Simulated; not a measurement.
# Run report: MgO, single-point calculation

- system: MgO (P6₃/mmc, 8 atoms in the cell)
- method: DFT, PBE, plane waves, norm-conserving potentials, spin-orbit coupling

The structure was made by a generator, so it may or may not be a known phase.

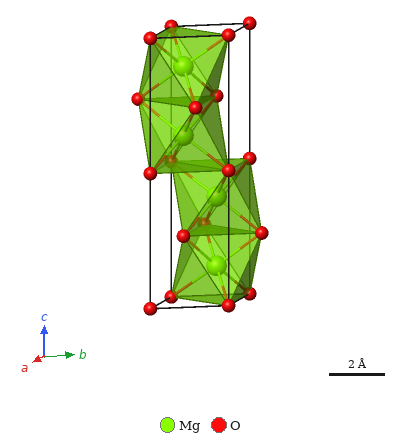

The structure as given in the input (polyhedral view of the cell of the calculation, seen slightly off an axis; polyhedra are completed across the faces of the cell).

**Input**
```yaml
crystal:
  lattice:
    - [2.982046845, -2.89e-08, 0.0]
    - [-1.4910233975, 2.5825283375, 0.0]
    - [0.0, 0.0, 10.0787171083]
  atoms:
    - { symbol: Mg, position: [0.6666666667, 0.3333333333, 0.8780528747] }
    - { symbol: Mg, position: [0.3333333333, 0.6666666667, 0.1219471253] }
    - { symbol: Mg, position: [0.3333333333, 0.6666666667, 0.3780528747] }
    - { symbol: Mg, position: [0.6666666667, 0.3333333333, 0.6219471253] }
    - { symbol: O, position: [0.0, 0.0, 0.0] }
    - { symbol: O, position: [0.0, 0.0, 0.5] }
    - { symbol: O, position: [0.6666666667, 0.3333333333, 0.25] }
    - { symbol: O, position: [0.3333333333, 0.6666666667, 0.75] }
basis:
  ecutwfc: 420
kpoints:
  mp_grid: { grid: [12, 12, 4] }
hamiltonian:
  xc: pbe
  pseudopotentials: { kind: nc }
scf:
  occupations: { method: fixed }
  max_iter: 60
output:
  forces: true
  eigenvalues: true
  stress: true
magnetization:
  spin_polarized: true
  spin_orbit: true
```

Run on 4 threads of Arm Neoverse V1, 24 GiB of memory available, shared host.

Command:
```bash
dft run input.yaml --threads 4 --pin off --max-ram 8192MiB --backend cpu --events-out ev --progress --plain --runs-dir out
```

**Output**
```
Error: 2 input errors — fix all and re-run
  1. inconsistent input (magnetization.spin_orbit, magnetization.noncollinear): true requires noncollinear: true — spin–orbit coupling acts on 2-spinor wavefunctions; set both flags
  2. inconsistent input (magnetization.spin_orbit, hamiltonian.pseudopotentials.kind): true requires a fully-relativistic hamiltonian.pseudopotentials.kind (nc_fr or paw_fr), or kind: all_electron without datasets and paw, which then solves Dirac's equation on LAPW. paw_fr resolves this project's PAW files (source: dft) by j as it reads them
```

**Outcome**

| quantity | value |
| --- | --- |
| outcome | refused by the program |
| space group (tolerance 0.01 Å) | P6₃/mmc (194) |

**Diagnosis**

A setting was made wrong on purpose: spin-orbit coupling on scalar files (`magnetization` and `hamiltonian.pseudopotentials`). The program refused the input: “2 input errors — fix all and re-run 1. inconsistent input (magnetization.spin_orbit, magnetization.noncollinear): true requires noncollinear: true — spin–orbit coupling acts on 2-spinor wavefunctions; set both flags 2 …”

Run time: the run behind this (8 atoms in its input) lasted 0.02 s of wall time on 4 threads of Arm Neoverse V1. The machine was shared, so the time is rough. The program was a development build.
